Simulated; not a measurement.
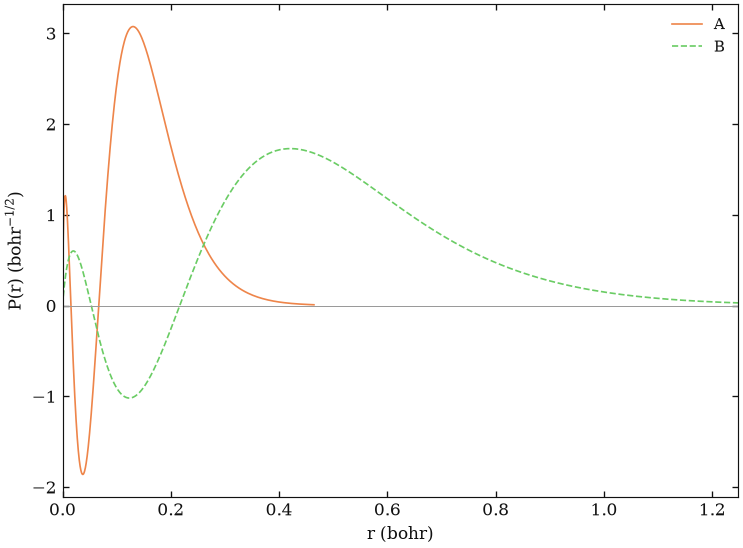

Two nuclei with the same 12 electrons, [Ne] 3s2, were computed: Kr²⁴⁺; U⁸⁰⁺. All numbers are computed, not measured: Dirac Kohn-Sham, PBE, spin-unpolarised, spherical densities, point nucleus (the in-house radial solver).

The plot shows P(r) = r R(r) of the 3s orbital in both runs (large components where relativistic).

Assign A and B.

A is U⁸⁰⁺ (⟨r⟩ = 0.136 bohr, eigenvalue −11.96 keV); B is Kr²⁴⁺ (⟨r⟩ = 0.446 bohr, eigenvalue −1132 eV). The larger nuclear charge pulls the orbital in.

Time and hardware: two timed runs behind this took 0.05 s of wall time each, on one thread of Arm Neoverse V2. The hosts were shared, so the times are rough.
